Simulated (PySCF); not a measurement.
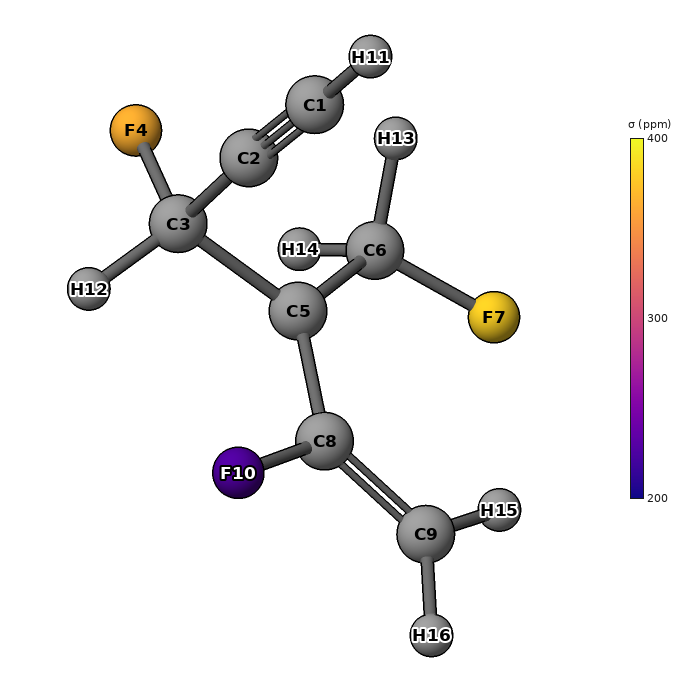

Atoms are coloured by their isotropic NMR shieldings (F only, the others grey). The species has charge +1 and is a spin singlet. The computed structure is the end point of a PBE0-D3(BJ)/def2-SVP optimisation. No frequency run is at hand to confirm it as a minimum. Method: GIAO PBE/pcSseg-1 NMR shielding, non-relativistic, gas phase (PySCF 2.14.0).

Give the isotropic NMR shieldings of the F atoms atom by atom.

```
atom  σ (ppm)
  F4    364.3
  F7    380.7
 F10    228.3
```

The PBE/pcSseg-1 NMR shielding run behind this (16 atoms in its input) took 47 s of wall time on one thread (processor not recorded).
